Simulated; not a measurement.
## Molecular dynamics of CH$_{6}$AlF$_{2}$N (part 1 of 2)

The run: molecular dynamics of CH$_{6}$AlF$_{2}$N. Method and program: UKS PBE0/STO-3G.

It belongs to a series of runs on one base structure; here: dynamics from the start. Figures and captions count atoms from 1; the log counts them from 0 in places.

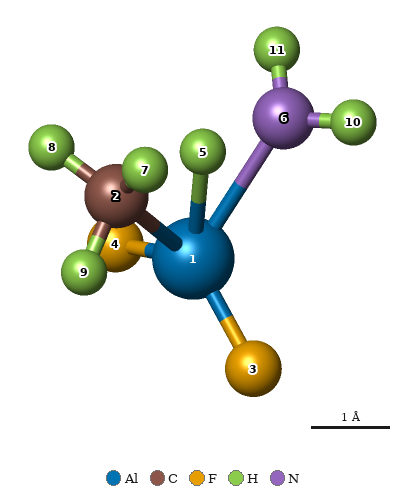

**Figure 1.** The input geometry (ball-and-stick view, seen at a tilt; atoms are numbered from 1 in the order of the input). Sticks mark near contacts.

## Key numbers

| quantity | value |
| --- | --- |
| outcome | finished |
| mean temperature over the second half | 1770 K |
| trajectory | 150 steps, 75 fs |
| ensemble | nve |
| temperature in the input | 1000.0 K |
| time step | 0.5 fs |
| potential energy (last step) | −14455.2160 eV |
| mean-field energy (last step) | −14455.2160 eV |
| largest force (length of the vector) (last step) | 5.981 eV/Å |
| hardware | 1 thread of Arm Neoverse V1, 24 GiB of memory available, shared host |
| wall time | 8.2 min |
| peak memory | 0.13 GiB |

## Notes

So short a trajectory is not equilibrated.

## The input
```yaml
crystal:
  periodic: [false, false, false]
  atoms:
    - { symbol: Al, position_ang: [-0.7764, -0.7445, -0.7096] }
    - { symbol: C, position_ang: [1.0166, -0.5237, 0.6969] }
    - { symbol: F, position_ang: [-0.3509, -1.1781, -2.2389] }
    - { symbol: F, position_ang: [-1.9969, -1.531, 0.0655] }
    - { symbol: H, position_ang: [0.232, 0.5436, 0.2383] }
    - { symbol: "N", position_ang: [-0.6328, 1.4419, -0.2717] }
    - { symbol: H, position_ang: [1.8818, 0.1402, 0.7272] }
    - { symbol: H, position_ang: [0.692, -0.7052, 1.7219] }
    - { symbol: H, position_ang: [1.4336, -1.4736, 0.336] }
    - { symbol: H, position_ang: [-0.256, 2.1032, -0.9357] }
    - { symbol: H, position_ang: [-1.2431, 1.9273, 0.3701] }
magnetization:
  spin_polarized: true
basis:
  gaussian: { orbitals: STO-3G }
hamiltonian:
  xc: pbe0
md:
  timestep: 0.5
  n_steps: 150
  ensemble: nve
  temperature: 1000.0
  initial_velocities: maxwell_boltzmann
  seed: 626301
```

Command:
```bash
dft run input.yaml --threads 1 --pin off --max-ram 2048MiB --backend cpu --events-out ev --progress --plain --runs-dir out
```

## The program's output
```
Engine: dft, aarch64-unknown-linux-gnu
Functional definition: PBE0
  parameter a = 0.25
  parameter kappa = 0.804
  parameter beta = 0.06672455060314922
  exchange = (1 - a)*pbe_x(kappa = kappa, mu = beta*pi^2/3) + a*exact_x
  correlation = pbe_c(beta = beta)
494 factors; integrals over basis functions are off by at most 2.3e-5 eV
mean field evaluation 1: about -14450.9728 eV, gradient 2.2e1 eV
mean field evaluation 2: about -14450.3227 eV, gradient 2.6e1 eV
mean field evaluation 4: about -14454.6348 eV, gradient 6.7e-1 eV
mean field evaluation 8: about -14454.6022 eV, gradient 7.0e-3 eV
mean field -14454.60220237 eV, -531.1968332560 hartree, gradient 4.6e-5 eV, S^2 0.000000; 0 other end points of the search recorded, 0 dependent functions left out
the calculation of the forces begins
reference -14454.60221943 eV, -531.1968338826 hartree; 25, 25 occupied and 10, 10 virtual orbitals, 494 factors
md step     0: t =     0.00 fs  T =  1000.0 K  F+E_penalty+E_count = -14454.60220237 eV  E_kin = 1.163340 eV  conserved = -14453.43886238 eV  (23 SCF iters)
these checks for a lower state are left out or cut short: starts, cluster_reference, orbital_swaps, neighbouring_geometries, increment
494 factors; integrals over basis functions are off by at most 2.3e-5 eV
mean field evaluation 16: about -14454.5306 eV, gradient 1.1e-1 eV
mean field -14454.53076252 eV, -531.1942078896 hartree, gradient 1.6e-5 eV, S^2 0.000000; 0 other end points of the search recorded, 0 dependent functions left out
the calculation of the forces begins
reference -14454.53077961 eV, -531.1942085179 hartree; 25, 25 occupied and 10, 10 virtual orbitals, 494 factors
md step     1: t =     0.50 fs  T =   940.0 K  F+E_penalty+E_count = -14454.53076252 eV  E_kin = 1.093584 eV  conserved = -14453.43717870 eV  (28 SCF iters)
[... from here on the SCF iterations and repeated set-up lines of each step are left out, up to the last step ...]
md step     2: t =     1.00 fs  T =   839.2 K  F+E_penalty+E_count = -14454.41014223 eV  E_kin = 0.976217 eV  conserved = -14453.43392543 eV  (26 SCF iters)
md step     3: t =     1.50 fs  T =   736.7 K  F+E_penalty+E_count = -14454.28830797 eV  E_kin = 0.856980 eV  conserved = -14453.43132787 eV  (27 SCF iters)
md step     4: t =     2.00 fs  T =   665.5 K  F+E_penalty+E_count = -14454.20470909 eV  E_kin = 0.774235 eV  conserved = -14453.43047428 eV  (26 SCF iters)
md step     5: t =     2.50 fs  T =   638.4 K  F+E_penalty+E_count = -14454.17343601 eV  E_kin = 0.742639 eV  conserved = -14453.43079725 eV  (26 SCF iters)
md step     6: t =     3.00 fs  T =   652.3 K  F+E_penalty+E_count = -14454.19008003 eV  E_kin = 0.758791 eV  conserved = -14453.43128933 eV  (27 SCF iters)
md step     7: t =     3.50 fs  T =   700.1 K  F+E_penalty+E_count = -14454.24607912 eV  E_kin = 0.814464 eV  conserved = -14453.43161488 eV  (27 SCF iters)
md step     8: t =     4.00 fs  T =   775.6 K  F+E_penalty+E_count = -14454.33441458 eV  E_kin = 0.902328 eV  conserved = -14453.43208662 eV  (26 SCF iters)
md step     9: t =     4.50 fs  T =   870.6 K  F+E_penalty+E_count = -14454.44588156 eV  E_kin = 1.012768 eV  conserved = -14453.43311356 eV  (26 SCF iters)
md step    10: t =     5.00 fs  T =   970.3 K  F+E_penalty+E_count = -14454.56357739 eV  E_kin = 1.128793 eV  conserved = -14453.43478408 eV  (27 SCF iters)
md step    11: t =     5.50 fs  T =  1053.3 K  F+E_penalty+E_count = -14454.66208090 eV  E_kin = 1.225399 eV  conserved = -14453.43668203 eV  (26 SCF iters)
md step    12: t =     6.00 fs  T =  1097.1 K  F+E_penalty+E_count = -14454.71425368 eV  E_kin = 1.276357 eV  conserved = -14453.43789697 eV  (27 SCF iters)
md step    13: t =     6.50 fs  T =  1089.8 K  F+E_penalty+E_count = -14454.70517877 eV  E_kin = 1.267818 eV  conserved = -14453.43736115 eV  (26 SCF iters)
md step    14: t =     7.00 fs  T =  1042.4 K  F+E_penalty+E_count = -14454.64742875 eV  E_kin = 1.212715 eV  conserved = -14453.43471358 eV  (26 SCF iters)
md step    15: t =     7.50 fs  T =   991.3 K  F+E_penalty+E_count = -14454.58450957 eV  E_kin = 1.153195 eV  conserved = -14453.43131453 eV  (26 SCF iters)
md step    16: t =     8.00 fs  T =   979.3 K  F+E_penalty+E_count = -14454.56909515 eV  E_kin = 1.139217 eV  conserved = -14453.42987854 eV  (26 SCF iters)
md step    17: t =     8.50 fs  T =  1024.5 K  F+E_penalty+E_count = -14454.62372808 eV  E_kin = 1.191899 eV  conserved = -14453.43182879 eV  (25 SCF iters)
md step    18: t =     9.00 fs  T =  1105.5 K  F+E_penalty+E_count = -14454.72136788 eV  E_kin = 1.286106 eV  conserved = -14453.43526196 eV  (26 SCF iters)
md step    19: t =     9.50 fs  T =  1182.1 K  F+E_penalty+E_count = -14454.81221173 eV  E_kin = 1.375206 eV  conserved = -14453.43700593 eV  (26 SCF iters)
md step    20: t =    10.00 fs  T =  1230.8 K  F+E_penalty+E_count = -14454.86814675 eV  E_kin = 1.431837 eV  conserved = -14453.43630960 eV  (25 SCF iters)
md step    21: t =    10.50 fs  T =  1254.6 K  F+E_penalty+E_count = -14454.89459140 eV  E_kin = 1.459502 eV  conserved = -14453.43508940 eV  (26 SCF iters)
md step    22: t =    11.00 fs  T =  1264.1 K  F+E_penalty+E_count = -14454.90545743 eV  E_kin = 1.470580 eV  conserved = -14453.43487776 eV  (25 SCF iters)
md step    23: t =    11.50 fs  T =  1260.8 K  F+E_penalty+E_count = -14454.90190453 eV  E_kin = 1.466744 eV  conserved = -14453.43516025 eV  (25 SCF iters)
md step    24: t =    12.00 fs  T =  1241.0 K  F+E_penalty+E_count = -14454.87849796 eV  E_kin = 1.443696 eV  conserved = -14453.43480206 eV  (26 SCF iters)
md step    25: t =    12.50 fs  T =  1208.2 K  F+E_penalty+E_count = -14454.83907409 eV  E_kin = 1.405503 eV  conserved = -14453.43357140 eV  (26 SCF iters)
md step    26: t =    13.00 fs  T =  1176.6 K  F+E_penalty+E_count = -14454.80078043 eV  E_kin = 1.368739 eV  conserved = -14453.43204170 eV  (26 SCF iters)
md step    27: t =    13.50 fs  T =  1164.9 K  F+E_penalty+E_count = -14454.78606341 eV  E_kin = 1.355166 eV  conserved = -14453.43089707 eV  (26 SCF iters)
md step    28: t =    14.00 fs  T =  1187.6 K  F+E_penalty+E_count = -14454.81220445 eV  E_kin = 1.381636 eV  conserved = -14453.43056871 eV  (26 SCF iters)
md step    29: t =    14.50 fs  T =  1249.1 K  F+E_penalty+E_count = -14454.88432546 eV  E_kin = 1.453123 eV  conserved = -14453.43120214 eV  (26 SCF iters)
md step    30: t =    15.00 fs  T =  1341.2 K  F+E_penalty+E_count = -14454.99293358 eV  E_kin = 1.560236 eV  conserved = -14453.43269710 eV  (26 SCF iters)
md step    31: t =    15.50 fs  T =  1444.9 K  F+E_penalty+E_count = -14455.11558618 eV  E_kin = 1.680882 eV  conserved = -14453.43470414 eV  (26 SCF iters)
md step    32: t =    16.00 fs  T =  1535.3 K  F+E_penalty+E_count = -14455.22267063 eV  E_kin = 1.786081 eV  conserved = -14453.43659005 eV  (26 SCF iters)
md step    33: t =    16.50 fs  T =  1590.2 K  F+E_penalty+E_count = -14455.28748239 eV  E_kin = 1.849968 eV  conserved = -14453.43751407 eV  (26 SCF iters)
md step    34: t =    17.00 fs  T =  1600.6 K  F+E_penalty+E_count = -14455.29890639 eV  E_kin = 1.862088 eV  conserved = -14453.43681828 eV  (25 SCF iters)
md step    35: t =    17.50 fs  T =  1578.2 K  F+E_penalty+E_count = -14455.27059987 eV  E_kin = 1.835936 eV  conserved = -14453.43466363 eV  (25 SCF iters)
md step    36: t =    18.00 fs  T =  1552.2 K  F+E_penalty+E_count = -14455.23791453 eV  E_kin = 1.805717 eV  conserved = -14453.43219796 eV  (24 SCF iters)
md step    37: t =    18.50 fs  T =  1556.1 K  F+E_penalty+E_count = -14455.24098885 eV  E_kin = 1.810296 eV  conserved = -14453.43069330 eV  (24 SCF iters)
md step    38: t =    19.00 fs  T =  1611.6 K  F+E_penalty+E_count = -14455.30560047 eV  E_kin = 1.874810 eV  conserved = -14453.43079075 eV  (24 SCF iters)
md step    39: t =    19.50 fs  T =  1718.4 K  F+E_penalty+E_count = -14455.43181115 eV  E_kin = 1.999054 eV  conserved = -14453.43275723 eV  (24 SCF iters)
md step    40: t =    20.00 fs  T =  1850.9 K  F+E_penalty+E_count = -14455.58936117 eV  E_kin = 2.153221 eV  conserved = -14453.43614021 eV  (24 SCF iters)
md step    41: t =    20.50 fs  T =  1965.3 K  F+E_penalty+E_count = -14455.72548906 eV  E_kin = 2.286282 eV  conserved = -14453.43920753 eV  (25 SCF iters)
md step    42: t =    21.00 fs  T =  2020.7 K  F+E_penalty+E_count = -14455.79097800 eV  E_kin = 2.350748 eV  conserved = -14453.44023049 eV  (25 SCF iters)
md step    43: t =    21.50 fs  T =  2000.6 K  F+E_penalty+E_count = -14455.76630776 eV  E_kin = 2.327333 eV  conserved = -14453.43897482 eV  (25 SCF iters)
md step    44: t =    22.00 fs  T =  1917.3 K  F+E_penalty+E_count = -14455.66691825 eV  E_kin = 2.230522 eV  conserved = -14453.43639633 eV  (26 SCF iters)
md step    45: t =    22.50 fs  T =  1802.2 K  F+E_penalty+E_count = -14455.53016117 eV  E_kin = 2.096537 eV  conserved = -14453.43362456 eV  (26 SCF iters)
md step    46: t =    23.00 fs  T =  1690.7 K  F+E_penalty+E_count = -14455.39820773 eV  E_kin = 1.966805 eV  conserved = -14453.43140242 eV  (26 SCF iters)
md step    47: t =    23.50 fs  T =  1612.3 K  F+E_penalty+E_count = -14455.30572952 eV  E_kin = 1.875628 eV  conserved = -14453.43010168 eV  (25 SCF iters)
md step    48: t =    24.00 fs  T =  1584.7 K  F+E_penalty+E_count = -14455.27337084 eV  E_kin = 1.843524 eV  conserved = -14453.42984659 eV  (26 SCF iters)
md step    49: t =    24.50 fs  T =  1611.4 K  F+E_penalty+E_count = -14455.30524628 eV  E_kin = 1.874600 eV  conserved = -14453.43064608 eV  (26 SCF iters)
md step    50: t =    25.00 fs  T =  1681.5 K  F+E_penalty+E_count = -14455.38863885 eV  E_kin = 1.956201 eV  conserved = -14453.43243825 eV  (26 SCF iters)
md step    51: t =    25.50 fs  T =  1771.0 K  F+E_penalty+E_count = -14455.49527812 eV  E_kin = 2.060253 eV  conserved = -14453.43502556 eV  (25 SCF iters)
md step    52: t =    26.00 fs  T =  1845.8 K  F+E_penalty+E_count = -14455.58518140 eV  E_kin = 2.147277 eV  conserved = -14453.43790411 eV  (26 SCF iters)
md step    53: t =    26.50 fs  T =  1870.0 K  F+E_penalty+E_count = -14455.61549697 eV  E_kin = 2.175411 eV  conserved = -14453.44008566 eV  (26 SCF iters)
md step    54: t =    27.00 fs  T =  1819.1 K  F+E_penalty+E_count = -14455.55644683 eV  E_kin = 2.116235 eV  conserved = -14453.44021188 eV  (25 SCF iters)
md step    55: t =    27.50 fs  T =  1697.0 K  F+E_penalty+E_count = -14455.41155014 eV  E_kin = 1.974168 eV  conserved = -14453.43738177 eV  (24 SCF iters)
md step    56: t =    28.00 fs  T =  1544.3 K  F+E_penalty+E_count = -14455.22905927 eV  E_kin = 1.796560 eV  conserved = -14453.43249958 eV  (24 SCF iters)
md step    57: t =    28.50 fs  T =  1424.9 K  F+E_penalty+E_count = -14455.08607658 eV  E_kin = 1.657630 eV  conserved = -14453.42844694 eV  (22 SCF iters)
md step    58: t =    29.00 fs  T =  1390.4 K  F+E_penalty+E_count = -14455.04530648 eV  E_kin = 1.617514 eV  conserved = -14453.42779223 eV  (24 SCF iters)
md step    59: t =    29.50 fs  T =  1450.0 K  F+E_penalty+E_count = -14455.11738770 eV  E_kin = 1.686897 eV  conserved = -14453.43049117 eV  (25 SCF iters)
md step    60: t =    30.00 fs  T =  1569.8 K  F+E_penalty+E_count = -14455.26068571 eV  E_kin = 1.826212 eV  conserved = -14453.43447373 eV  (25 SCF iters)
md step    61: t =    30.50 fs  T =  1696.9 K  F+E_penalty+E_count = -14455.41167423 eV  E_kin = 1.974065 eV  conserved = -14453.43760875 eV  (25 SCF iters)
md step    62: t =    31.00 fs  T =  1787.3 K  F+E_penalty+E_count = -14455.51800677 eV  E_kin = 2.079198 eV  conserved = -14453.43880854 eV  (25 SCF iters)
md step    63: t =    31.50 fs  T =  1821.1 K  F+E_penalty+E_count = -14455.55663433 eV  E_kin = 2.118544 eV  conserved = -14453.43809032 eV  (25 SCF iters)
md step    64: t =    32.00 fs  T =  1804.1 K  F+E_penalty+E_count = -14455.53487559 eV  E_kin = 2.098747 eV  conserved = -14453.43612898 eV  (26 SCF iters)
md step    65: t =    32.50 fs  T =  1759.5 K  F+E_penalty+E_count = -14455.48068035 eV  E_kin = 2.046915 eV  conserved = -14453.43376517 eV  (26 SCF iters)
md step    66: t =    33.00 fs  T =  1717.3 K  F+E_penalty+E_count = -14455.42955195 eV  E_kin = 1.997835 eV  conserved = -14453.43171706 eV  (26 SCF iters)
md step    67: t =    33.50 fs  T =  1704.1 K  F+E_penalty+E_count = -14455.41293425 eV  E_kin = 1.982452 eV  conserved = -14453.43048264 eV  (26 SCF iters)
md step    68: t =    34.00 fs  T =  1736.1 K  F+E_penalty+E_count = -14455.44996449 eV  E_kin = 2.019633 eV  conserved = -14453.43033145 eV  (26 SCF iters)
md step    69: t =    34.50 fs  T =  1815.2 K  F+E_penalty+E_count = -14455.54300330 eV  E_kin = 2.111705 eV  conserved = -14453.43129816 eV  (25 SCF iters)
md step    70: t =    35.00 fs  T =  1929.1 K  F+E_penalty+E_count = -14455.67727002 eV  E_kin = 2.244176 eV  conserved = -14453.43309429 eV  (26 SCF iters)
md step    71: t =    35.50 fs  T =  2055.0 K  F+E_penalty+E_count = -14455.82574427 eV  E_kin = 2.390720 eV  conserved = -14453.43502392 eV  (26 SCF iters)
md step    72: t =    36.00 fs  T =  2169.4 K  F+E_penalty+E_count = -14455.95999163 eV  E_kin = 2.523787 eV  conserved = -14453.43620464 eV  (26 SCF iters)
md step    73: t =    36.50 fs  T =  2258.5 K  F+E_penalty+E_count = -14456.06347904 eV  E_kin = 2.627387 eV  conserved = -14453.43609225 eV  (25 SCF iters)
md step    74: t =    37.00 fs  T =  2324.0 K  F+E_penalty+E_count = -14456.13882079 eV  E_kin = 2.703622 eV  conserved = -14453.43519840 eV  (25 SCF iters)
md step    75: t =    37.50 fs  T =  2376.8 K  F+E_penalty+E_count = -14456.19978485 eV  E_kin = 2.765028 eV  conserved = -14453.43475669 eV  (22 SCF iters)
md step    76: t =    38.00 fs  T =  2423.4 K  F+E_penalty+E_count = -14456.25421293 eV  E_kin = 2.819183 eV  conserved = -14453.43502988 eV  (24 SCF iters)
md step    77: t =    38.50 fs  T =  2463.2 K  F+E_penalty+E_count = -14456.30042193 eV  E_kin = 2.865556 eV  conserved = -14453.43486613 eV  (24 SCF iters)
md step    78: t =    39.00 fs  T =  2500.0 K  F+E_penalty+E_count = -14456.34203260 eV  E_kin = 2.908335 eV  conserved = -14453.43369742 eV  (24 SCF iters)
md step    79: t =    39.50 fs  T =  2546.3 K  F+E_penalty+E_count = -14456.39499317 eV  E_kin = 2.962216 eV  conserved = -14453.43277720 eV  (25 SCF iters)
md step    80: t =    40.00 fs  T =  2610.4 K  F+E_penalty+E_count = -14456.47041252 eV  E_kin = 3.036780 eV  conserved = -14453.43363288 eV  (25 SCF iters)
md step    81: t =    40.50 fs  T =  2680.3 K  F+E_penalty+E_count = -14456.55406675 eV  E_kin = 3.118106 eV  conserved = -14453.43596045 eV  (25 SCF iters)
md step    82: t =    41.00 fs  T =  2727.3 K  F+E_penalty+E_count = -14456.61078712 eV  E_kin = 3.172830 eV  conserved = -14453.43795674 eV  (25 SCF iters)
md step    83: t =    41.50 fs  T =  2726.3 K  F+E_penalty+E_count = -14456.60987825 eV  E_kin = 3.171605 eV  conserved = -14453.43827330 eV  (25 SCF iters)
md step    84: t =    42.00 fs  T =  2671.8 K  F+E_penalty+E_count = -14456.54511964 eV  E_kin = 3.108172 eV  conserved = -14453.43694810 eV  (26 SCF iters)
md step    85: t =    42.50 fs  T =  2579.1 K  F+E_penalty+E_count = -14456.43520473 eV  E_kin = 3.000322 eV  conserved = -14453.43488305 eV  (26 SCF iters)
md step    86: t =    43.00 fs  T =  2473.8 K  F+E_penalty+E_count = -14456.31087693 eV  E_kin = 2.877844 eV  conserved = -14453.43303259 eV  (26 SCF iters)
md step    87: t =    43.50 fs  T =  2379.8 K  F+E_penalty+E_count = -14456.20045360 eV  E_kin = 2.768463 eV  conserved = -14453.43199064 eV  (26 SCF iters)
md step    88: t =    44.00 fs  T =  2311.1 K  F+E_penalty+E_count = -14456.12047215 eV  E_kin = 2.688567 eV  conserved = -14453.43190500 eV  (26 SCF iters)
md step    89: t =    44.50 fs  T =  2269.9 K  F+E_penalty+E_count = -14456.07319626 eV  E_kin = 2.640670 eV  conserved = -14453.43252641 eV  (26 SCF iters)
md step    90: t =    45.00 fs  T =  2249.6 K  F+E_penalty+E_count = -14456.05035042 eV  E_kin = 2.617009 eV  conserved = -14453.43334115 eV  (26 SCF iters)
md step    91: t =    45.50 fs  T =  2240.9 K  F+E_penalty+E_count = -14456.04081003 eV  E_kin = 2.606939 eV  conserved = -14453.43387153 eV  (25 SCF iters)
md step    92: t =    46.00 fs  T =  2237.8 K  F+E_penalty+E_count = -14456.03745799 eV  E_kin = 2.603356 eV  conserved = -14453.43410153 eV  (25 SCF iters)
md step    93: t =    46.50 fs  T =  2237.2 K  F+E_penalty+E_count = -14456.03718815 eV  E_kin = 2.602621 eV  conserved = -14453.43456753 eV  (23 SCF iters)
md step    94: t =    47.00 fs  T =  2232.9 K  F+E_penalty+E_count = -14456.03337236 eV  E_kin = 2.597671 eV  conserved = -14453.43570173 eV  (25 SCF iters)
md step    95: t =    47.50 fs  T =  2211.8 K  F+E_penalty+E_count = -14456.01018816 eV  E_kin = 2.573091 eV  conserved = -14453.43709745 eV  (25 SCF iters)
md step    96: t =    48.00 fs  T =  2158.4 K  F+E_penalty+E_count = -14455.94865292 eV  E_kin = 2.510895 eV  conserved = -14453.43775767 eV  (26 SCF iters)
md step    97: t =    48.50 fs  T =  2066.5 K  F+E_penalty+E_count = -14455.84095154 eV  E_kin = 2.404006 eV  conserved = -14453.43694604 eV  (25 SCF iters)
md step    98: t =    49.00 fs  T =  1947.9 K  F+E_penalty+E_count = -14455.70090898 eV  E_kin = 2.266090 eV  conserved = -14453.43481931 eV  (25 SCF iters)
md step    99: t =    49.50 fs  T =  1829.2 K  F+E_penalty+E_count = -14455.56070242 eV  E_kin = 2.127983 eV  conserved = -14453.43271942 eV  (26 SCF iters)
md step   100: t =    50.00 fs  T =  1735.1 K  F+E_penalty+E_count = -14455.45075799 eV  E_kin = 2.018496 eV  conserved = -14453.43226221 eV  (26 SCF iters)
md step   101: t =    50.50 fs  T =  1670.4 K  F+E_penalty+E_count = -14455.37684185 eV  E_kin = 1.943246 eV  conserved = -14453.43359579 eV  (26 SCF iters)
md step   102: t =    51.00 fs  T =  1618.3 K  F+E_penalty+E_count = -14455.31796728 eV  E_kin = 1.882687 eV  conserved = -14453.43528062 eV  (26 SCF iters)
md step   103: t =    51.50 fs  T =  1556.5 K  F+E_penalty+E_count = -14455.24667069 eV  E_kin = 1.810693 eV  conserved = -14453.43597786 eV  (26 SCF iters)
md step   104: t =    52.00 fs  T =  1473.2 K  F+E_penalty+E_count = -14455.14924257 eV  E_kin = 1.713801 eV  conserved = -14453.43544201 eV  (26 SCF iters)
md step   105: t =    52.50 fs  T =  1372.3 K  F+E_penalty+E_count = -14455.03072128 eV  E_kin = 1.596492 eV  conserved = -14453.43422888 eV  (27 SCF iters)
md step   106: t =    53.00 fs  T =  1267.6 K  F+E_penalty+E_count = -14454.90761217 eV  E_kin = 1.474612 eV  conserved = -14453.43300009 eV  (27 SCF iters)
md step   107: t =    53.50 fs  T =  1174.1 K  F+E_penalty+E_count = -14454.79805420 eV  E_kin = 1.365911 eV  conserved = -14453.43214314 eV  (27 SCF iters)
md step   108: t =    54.00 fs  T =  1103.7 K  F+E_penalty+E_count = -14454.71572362 eV  E_kin = 1.284019 eV  conserved = -14453.43170470 eV  (27 SCF iters)
md step   109: t =    54.50 fs  T =  1063.3 K  F+E_penalty+E_count = -14454.66860232 eV  E_kin = 1.237012 eV  conserved = -14453.43159074 eV  (27 SCF iters)
md step   110: t =    55.00 fs  T =  1055.6 K  F+E_penalty+E_count = -14454.65983392 eV  E_kin = 1.228028 eV  conserved = -14453.43180638 eV  (27 SCF iters)
```
